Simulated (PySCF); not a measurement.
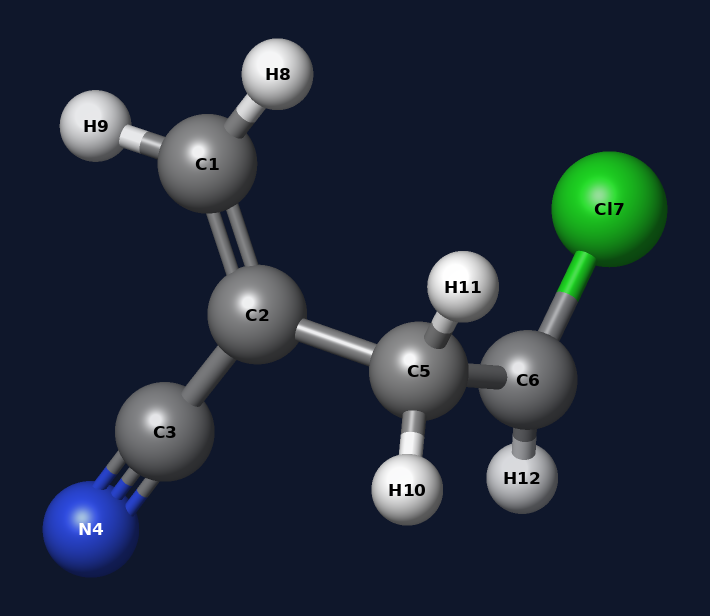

The species is neutral and a spin doublet. Computed geometry: GFN2-xTB optimisation. No frequency run is at hand to confirm it as a minimum. Level of theory: UKS B3LYP, pcH-1 on C Cl H N, non-relativistic (PySCF 2.14.0).

Give the isotropic hyperfine couplings (Fermi-contact term alone) of C1, C2, C3, N4, C5, C6, Cl7, H8, H9, H10, H11, H12.

```json
{"atom": "C1", "isotope": "13C", "a_iso (MHz)": "3.6"}
{"atom": "C2", "isotope": "13C", "a_iso (MHz)": "72.2"}
{"atom": "C3", "isotope": "13C", "a_iso (MHz)": "−1.5"}
{"atom": "N4", "isotope": "14N", "a_iso (MHz)": "0.1"}
{"atom": "C5", "isotope": "13C", "a_iso (MHz)": "−21.8"}
{"atom": "C6", "isotope": "13C", "a_iso (MHz)": "144.6"}
{"atom": "Cl7", "isotope": "35Cl", "a_iso (MHz)": "7.4"}
{"atom": "H8", "isotope": "1H", "a_iso (MHz)": "−0.7"}
{"atom": "H9", "isotope": "1H", "a_iso (MHz)": "2.3"}
{"atom": "H10", "isotope": "1H", "a_iso (MHz)": "25.1"}
{"atom": "H11", "isotope": "1H", "a_iso (MHz)": "31.1"}
{"atom": "H12", "isotope": "1H", "a_iso (MHz)": "−54.1"}
```

The PySCF run behind this (12 atoms in its input) took 1.7 min (wall time) on one thread of Intel Xeon Platinum 8259CL, with a peak memory of 0.92 GiB. The host was shared, so the time is rough.
